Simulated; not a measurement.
## SiNH₄O: geometry relaxation

The run: geometry relaxation of SiNH₄O, multiplicity 2. Method and program: r2SCAN/def2-SVP, UKS.

Figures and captions count atoms from 1; the log counts them from 0 in places.

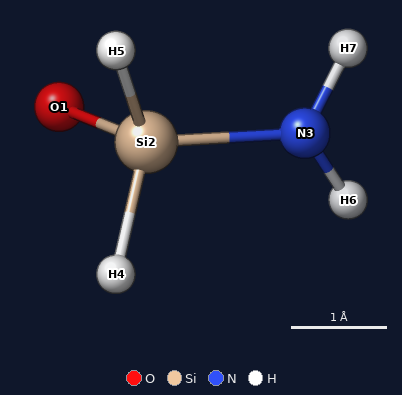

Fig. 1: The starting structure (ball-and-stick view, seen at a tilt; atoms are numbered from 1 in the order of the input).

## Input
```yaml
crystal:
  periodic: [false, false, false]
  atoms:
    - {symbol: O, position_ang: [-0.610600, 0.508700, -0.227100]}
    - {symbol: Si, position_ang: [0.533800, -0.642700, 0.054300]}
    - {symbol: N, position_ang: [0.344700, -2.006900, -0.943700]}
    - {symbol: H, position_ang: [0.421900, -1.079900, 1.472300]}
    - {symbol: H, position_ang: [1.874600, -0.055000, -0.212100]}
    - {symbol: H, position_ang: [-0.403400, -2.661100, -0.783300]}
    - {symbol: H, position_ang: [0.593600, -1.968000, -1.918400]}
basis:
  gaussian: {orbitals: def2-SVP}
magnetization: {spin_polarized: true, initial_magnetization: 1}
hamiltonian: {xc: {name: r2SCAN}}
relax: {}
```

Hardware: 1 thread of AMD EPYC (Zen 5), 24 GiB of memory available, shared host.

Launched with:
```bash
dft run input.yaml --threads 1 --pin off --max-ram 3480MiB --events-out events.jsonl --progress --plain --runs-dir runs
```

## Output
```
The last accepted step is kept in runs//last_step.txt (removed where the run ends without a failure and the disk answers)
Functional definition: r2SCAN
  name "r2SCAN"
  parameter k0 = 0.174
  parameter k1 = 0.065
  parameter a1 = 4.9479
  exchange = r2scan_x(k0 = k0, k1 = k1, a1 = a1)
  correlation = r2scan_c
743 factors; their error is unknown
mean field evaluation 1: about -11460.7153 eV, gradient 5.0e1 eV
mean field evaluation 2: about -11413.8201 eV, gradient 1.1e2 eV
mean field evaluation 4: about -11467.4931 eV, gradient 2.9e1 eV
mean field evaluation 8: about -11471.2155 eV, gradient 1.7e-1 eV
mean field evaluation 16: about -11471.1701 eV, gradient 1.1e-2 eV
mean field evaluation 32: about -11471.1793 eV, gradient 1.6e-5 eV
mean field evaluation 64: about -11471.1764 eV, gradient 4.4e-7 eV
mean field -11471.17925793 eV, -421.5580622844 hartree, gradient 2.3e-7 eV, S^2 0.754796; 6 other end points of the search recorded, 0 dependent functions left out
the calculation of the forces begins
reference -11471.17926694 eV, -421.5580626153 hartree; 17, 16 occupied and 49, 50 virtual orbitals, 743 factors
relax step   1: F+E_penalty+E_count = -11471.17925793 eV  Δ(F+E_penalty+E_count) = +0.000e0 eV  max|allowed force component| = 6.952e-1 eV/Å  Δτ_max = 0.0000 Å  (309 SCF iters, accepted)
these checks for a lower state are left out or cut short: starts, cluster_reference, orbital_swaps, neighbouring_geometries, increment
743 factors; their error is unknown
mean field evaluation 96: about -11471.2171 eV, gradient 1.1e-1 eV
mean field -11471.23070254 eV, -421.5599528389 hartree, gradient 5.1e-6 eV, S^2 0.754735; 1 other end points of the search recorded, 0 dependent functions left out
the calculation of the forces begins
reference -11471.23071155 eV, -421.5599531701 hartree; 17, 16 occupied and 49, 50 virtual orbitals, 743 factors
relax step   2: F+E_penalty+E_count = -11471.23070254 eV  Δ(F+E_penalty+E_count) = -5.144e-2 eV  max|allowed force component| = 4.269e-1 eV/Å  Δτ_max = 0.0561 Å  (83 SCF iters, accepted)
these checks for a lower state are left out or cut short: starts, cluster_reference, orbital_swaps, neighbouring_geometries, increment
743 factors; their error is unknown
mean field -11471.25991704 eV, -421.5610264518 hartree, gradient 3.9e-6 eV, S^2 0.754921; 0 other end points of the search recorded, 0 dependent functions left out
the calculation of the forces begins
reference -11471.25992606 eV, -421.5610267834 hartree; 17, 16 occupied and 49, 50 virtual orbitals, 743 factors
relax step   3: F+E_penalty+E_count = -11471.25991704 eV  Δ(F+E_penalty+E_count) = -2.921e-2 eV  max|allowed force component| = 3.709e-1 eV/Å  Δτ_max = 0.1438 Å  (66 SCF iters, accepted)
these checks for a lower state are left out or cut short: starts, cluster_reference, orbital_swaps, neighbouring_geometries, increment
743 factors; their error is unknown
mean field -11471.27150263 eV, -421.5614522147 hartree, gradient 5.1e-6 eV, S^2 0.754901; 0 other end points of the search recorded, 0 dependent functions left out
the calculation of the forces begins
reference -11471.27151163 eV, -421.5614525453 hartree; 17, 16 occupied and 49, 50 virtual orbitals, 743 factors
relax step   4: F+E_penalty+E_count = -11471.27150263 eV  Δ(F+E_penalty+E_count) = -1.159e-2 eV  max|allowed force component| = 1.567e-1 eV/Å  Δτ_max = 0.0335 Å  (57 SCF iters, accepted)
these checks for a lower state are left out or cut short: starts, cluster_reference, orbital_swaps, neighbouring_geometries, increment
743 factors; their error is unknown
mean field evaluation 128: about -11471.3031 eV, gradient 1.4e-1 eV
mean field -11471.25896530 eV, -421.5609914763 hartree, gradient 1.5e-5 eV, S^2 0.755376; 0 other end points of the search recorded, 0 dependent functions left out
the calculation of the forces begins
reference -11471.25897430 eV, -421.5609918068 hartree; 17, 16 occupied and 49, 50 virtual orbitals, 743 factors
relax step   5: F+E_penalty+E_count = -11471.25896530 eV  Δ(F+E_penalty+E_count) = +1.254e-2 eV  max|allowed force component| = 3.075e-1 eV/Å  Δτ_max = 0.1148 Å  (49 SCF iters, rejected (line search))
these checks for a lower state are left out or cut short: starts, cluster_reference, orbital_swaps, neighbouring_geometries, increment
743 factors; their error is unknown
mean field -11471.27582625 eV, -421.5616111048 hartree, gradient 1.8e-5 eV, S^2 0.755064; 0 other end points of the search recorded, 0 dependent functions left out
the calculation of the forces begins
reference -11471.27583525 eV, -421.5616114356 hartree; 17, 16 occupied and 49, 50 virtual orbitals, 743 factors
relax step   6: F+E_penalty+E_count = -11471.27582625 eV  Δ(F+E_penalty+E_count) = -4.324e-3 eV  max|allowed force component| = 1.994e-2 eV/Å  Δτ_max = 0.0418 Å  (56 SCF iters, accepted)
these checks for a lower state are left out or cut short: starts, cluster_reference, orbital_swaps, neighbouring_geometries, increment
743 factors; their error is unknown
mean field -11471.27578176 eV, -421.5616094695 hartree, gradient 1.5e-5 eV, S^2 0.755034; 0 other end points of the search recorded, 0 dependent functions left out
the calculation of the forces begins
reference -11471.27579076 eV, -421.5616098006 hartree; 17, 16 occupied and 49, 50 virtual orbitals, 743 factors
relax step   7: F+E_penalty+E_count = -11471.27578176 eV  Δ(F+E_penalty+E_count) = +4.450e-5 eV  max|allowed force component| = 3.955e-2 eV/Å  Δτ_max = 0.0144 Å  (54 SCF iters, rejected (line search))
these checks for a lower state are left out or cut short: starts, cluster_reference, orbital_swaps, neighbouring_geometries, increment
743 factors; their error is unknown
mean field evaluation 160: about -11471.3233 eV, gradient 1.7e-3 eV
mean field -11471.27605083 eV, -421.5616193578 hartree, gradient 1.3e-5 eV, S^2 0.755058; 0 other end points of the search recorded, 0 dependent functions left out
the calculation of the forces begins
reference -11471.27605984 eV, -421.5616196888 hartree; 17, 16 occupied and 49, 50 virtual orbitals, 743 factors
relax step   8: F+E_penalty+E_count = -11471.27605083 eV  Δ(F+E_penalty+E_count) = -2.246e-4 eV  max|allowed force component| = 1.448e-2 eV/Å  Δτ_max = 0.0072 Å  (57 SCF iters, accepted)
these checks for a lower state are left out or cut short: starts, cluster_reference, orbital_swaps, neighbouring_geometries, increment
743 factors; their error is unknown
mean field -11471.27608988 eV, -421.5616207927 hartree, gradient 1.1e-5 eV, S^2 0.755058; 0 other end points of the search recorded, 0 dependent functions left out
the calculation of the forces begins
reference -11471.27609889 eV, -421.5616211239 hartree; 17, 16 occupied and 49, 50 virtual orbitals, 743 factors
relax step   9: F+E_penalty+E_count = -11471.27608988 eV  Δ(F+E_penalty+E_count) = -3.905e-5 eV  max|allowed force component| = 3.758e-3 eV/Å  Δτ_max = 0.0057 Å  (50 SCF iters, accepted)
743 factors; their error is unknown
mean field evaluation 192: about -11471.2760 eV, gradient 2.4e-2 eV
```

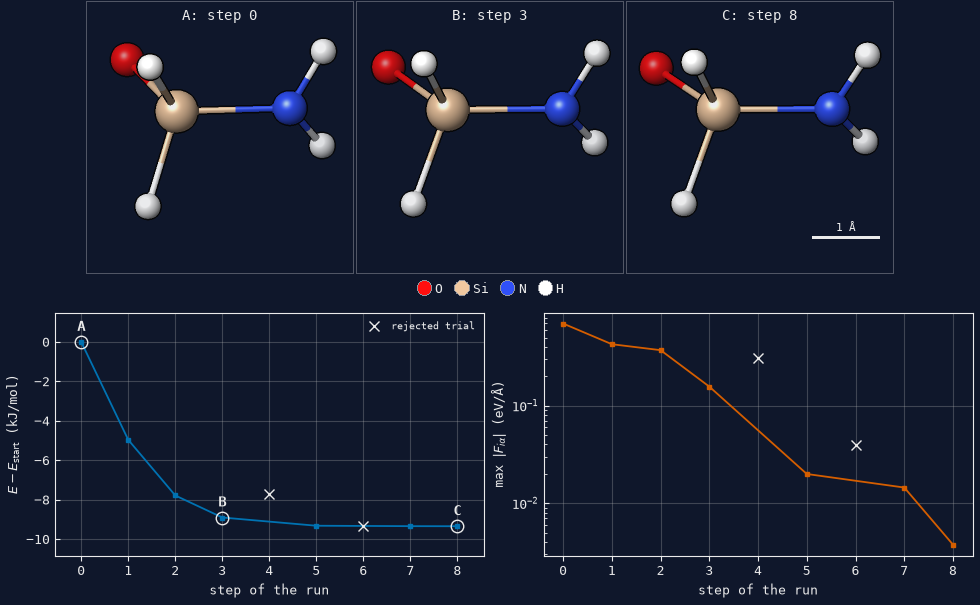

Fig. 2: Frames of the relaxation (ball-and-stick view, seen at a tilt) above the curves, on which the letters mark them (the first geometry is step 0 here and step 1 in the log).

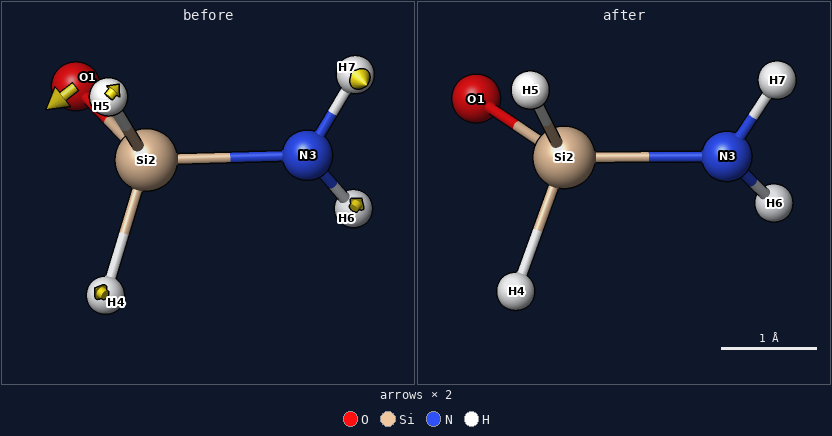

Fig. 3: Before (left) and after (right) the relaxation, at one scale (ball-and-stick view, seen at a tilt). The yellow arrows give the displacements, magnified 2 times. O1 moves most after the best rigid fit: 0.21 Å. By element the largest moves are O 0.21 Å, H 0.16 Å, N 0.04 Å, Si 0.03 Å. Among the contacts that change: O1–Si2 1.648 → 1.676 Å, Si2–N3 1.701 → 1.715 Å, Si2–H4 1.488 → 1.501 Å, N3–H6 1.007 → 1.016 Å. Among the angles that change: O1–Si2–H4 108.4° → 97.7°, O1–Si2–N3 112.5° → 120.5°, H4–Si2–H5 110.8° → 113.2°. The energy falls by 9.34 kJ/mol in 8 geometry steps. The largest force component goes from 0.7 to 0.0038 eV/Å. The line search rejected the trial steps at points 4, 6 (counted from 0) and went back. (Atoms are counted from 1 in the order of the input.)

```
mean field -11471.27608988 eV, -421.5616207927 hartree, gradient 1.1e-5 eV, S^2 0.755058; 4 other end points of the search recorded, 0 dependent functions left out
the calculation of the forces begins
reference -11471.27609889 eV, -421.5616211239 hartree; 17, 16 occupied and 49, 50 virtual orbitals, 743 factors
Total energy: -11471.27609889 eV, -421.5616211239 hartree
Atom 0 at    -0.626063     0.573632    -0.028817 Å, force     0.000722    -0.002059     0.000328 eV/Å
Atom 1 at     0.524373    -0.643569     0.020884 Å, force     0.000546     0.001037     0.000521 eV/Å
Atom 2 at     0.352919    -2.044303    -0.953413 Å, force    -0.003758    -0.001191    -0.001684 eV/Å
Atom 3 at     0.372769    -1.003454     1.469990 Å, force     0.000174     0.000736    -0.001362 eV/Å
Atom 4 at     1.859145    -0.062999    -0.305059 Å, force     0.000831     0.001431     0.001038 eV/Å
Atom 5 at    -0.447235    -2.662860    -0.861398 Å, force     0.000353     0.000116     0.000518 eV/Å
Atom 6 at     0.718692    -2.061347    -1.900187 Å, force     0.001132    -0.000070     0.000642 eV/Å
Dipole moment:     0.115250    -0.424359    -0.245274 e Å
```

## Trajectory as extended XYZ (Å, eV, eV/Å), 9 frames, from step=1 to step=9
```
7
Properties=species:S:1:pos:R:3:forces:R:3 step=1 energy=-11471.17926
O    -0.6106    0.5087   -0.2271   -0.6952   0.6549   0.1580
Si    0.5338   -0.6427    0.0543    0.6396  -0.0982   0.1860
N     0.3447   -2.0069   -0.9437    0.3245  -0.3563  -0.0878
H     0.4219   -1.0799    1.4723   -0.1724   0.1660   0.1871
H     1.8746   -0.0550   -0.2121    0.1413  -0.0802  -0.0644
H    -0.4034   -2.6611   -0.7833   -0.3239  -0.2810   0.0149
H     0.5936   -1.9680   -1.9184    0.0862  -0.0053  -0.3938
7
Properties=species:S:1:pos:R:3:forces:R:3 step=2 energy=-11471.23070
O    -0.6297    0.5190   -0.1754   -0.3170   0.4269   0.1832
Si    0.5371   -0.6413    0.0507    0.3174  -0.2251  -0.1188
N     0.3539   -2.0169   -0.9538    0.1476  -0.2532   0.0175
H     0.3979   -1.0358    1.4858   -0.0951   0.0977   0.0470
H     1.8902   -0.0777   -0.2321   -0.0065   0.0028  -0.0139
H    -0.4031   -2.6734   -0.7993   -0.0821  -0.0465  -0.0377
H     0.6083   -1.9787   -1.9339    0.0358  -0.0026  -0.0773
7
Properties=species:S:1:pos:R:3:forces:R:3 step=3 energy=-11471.25992
O    -0.6475    0.5635   -0.0398    0.3709  -0.3040  -0.0111
Si    0.5391   -0.6444    0.0248   -0.3231   0.0830  -0.1752
N     0.3684   -2.0520   -0.9660   -0.1247   0.0821   0.1005
H     0.3574   -0.9674    1.4837    0.0401  -0.0793  -0.1155
H     1.8934   -0.0840   -0.2754   -0.1241   0.0125  -0.0025
H    -0.4259   -2.6840   -0.8437    0.2023   0.1997  -0.0555
H     0.6697   -2.0365   -1.9416   -0.0414   0.0061   0.2593
7
Properties=species:S:1:pos:R:3:forces:R:3 step=4 energy=-11471.27150
O    -0.6404    0.5571   -0.0612    0.1539  -0.0664   0.0520
Si    0.5363   -0.6427    0.0285   -0.1567  -0.0552  -0.1418
N     0.3660   -2.0461   -0.9542   -0.0260   0.0214   0.0566
H     0.3683   -0.9985    1.4774    0.0094   0.0066  -0.0369
H     1.8808   -0.0754   -0.2842   -0.0443   0.0360   0.0116
H    -0.4340   -2.6655   -0.8421    0.0651   0.0604  -0.0233
H     0.6777   -2.0338   -1.9223   -0.0014  -0.0027   0.0817
7
Properties=species:S:1:pos:R:3:forces:R:3 step=5 energy=-11471.25897 accepted=F
O    -0.6010    0.5966    0.0054   -0.1755  -0.0442  -0.1108
Si    0.5016   -0.6570    0.0096    0.2525   0.2361   0.3075
N     0.3524   -2.0735   -0.9370   -0.0433   0.1015  -0.0682
H     0.3917   -0.9990    1.4656   -0.0334  -0.0427   0.0368
H     1.8195   -0.0447   -0.3335    0.0466  -0.0950  -0.0407
H    -0.4773   -2.6560   -0.9064   -0.0293  -0.0748   0.0036
H     0.7677   -2.0714   -1.8617   -0.0177  -0.0810  -0.1282
7
Properties=species:S:1:pos:R:3:forces:R:3 step=6 energy=-11471.27583
O    -0.6293    0.5673   -0.0324    0.0052   0.0025  -0.0042
Si    0.5262   -0.6446    0.0207    0.0126  -0.0054   0.0023
N     0.3597   -2.0496   -0.9503   -0.0097   0.0199  -0.0076
H     0.3709   -0.9978    1.4713    0.0046  -0.0065  -0.0044
H     1.8638   -0.0673   -0.3029   -0.0167   0.0050   0.0041
H    -0.4467   -2.6607   -0.8610   -0.0020  -0.0049   0.0021
H     0.7102   -2.0522   -1.9034    0.0059  -0.0106   0.0077
7
Properties=species:S:1:pos:R:3:forces:R:3 step=7 energy=-11471.27578 accepted=F
O    -0.6244    0.5781   -0.0377    0.0049  -0.0056   0.0204
Si    0.5218   -0.6435    0.0247    0.0010  -0.0309  -0.0396
N     0.3511   -2.0437   -0.9520   -0.0067  -0.0035   0.0028
H     0.3796   -1.0092    1.4719   -0.0196   0.0129   0.0093
H     1.8553   -0.0624   -0.3036    0.0109   0.0114  -0.0010
H    -0.4469   -2.6658   -0.8629    0.0092   0.0118   0.0081
H     0.7182   -2.0585   -1.8983    0.0003   0.0039  -0.0001
7
Properties=species:S:1:pos:R:3:forces:R:3 step=8 energy=-11471.27605
O    -0.6261    0.5721   -0.0310   -0.0004   0.0013  -0.0005
Si    0.5249   -0.6443    0.0210    0.0049  -0.0025  -0.0014
N     0.3549   -2.0465   -0.9523    0.0008   0.0145   0.0029
H     0.3720   -1.0020    1.4704    0.0014  -0.0026  -0.0008
H     1.8605   -0.0638   -0.3039   -0.0065  -0.0011   0.0014
H    -0.4466   -2.6633   -0.8608   -0.0015  -0.0019  -0.0003
H     0.7151   -2.0571   -1.9014    0.0013  -0.0077  -0.0013
7
Properties=species:S:1:pos:R:3:forces:R:3 step=9 energy=-11471.27609
O    -0.6261    0.5736   -0.0288    0.0007  -0.0021   0.0003
Si    0.5244   -0.6436    0.0209    0.0005   0.0010   0.0005
N     0.3529   -2.0443   -0.9534   -0.0038  -0.0012  -0.0017
H     0.3728   -1.0035    1.4700    0.0002   0.0007  -0.0014
H     1.8591   -0.0630   -0.3051    0.0008   0.0014   0.0010
H    -0.4472   -2.6629   -0.8614    0.0004   0.0001   0.0005
H     0.7187   -2.0613   -1.9002    0.0011  -0.0001   0.0006
```

## Results in brief

| quantity | value |
| --- | --- |
| outcome | converged |
| total energy | −421.561621 hartree |
| basis functions | 66 |
| largest force | 0.004 eV/Å |
| ⟨S²⟩ | 0.755 |
| SCF solution under orbital rotations | stable |
| dipole moment | 2.42 D |
| wall time | 39 s |
| peak memory | 0.21 GiB |
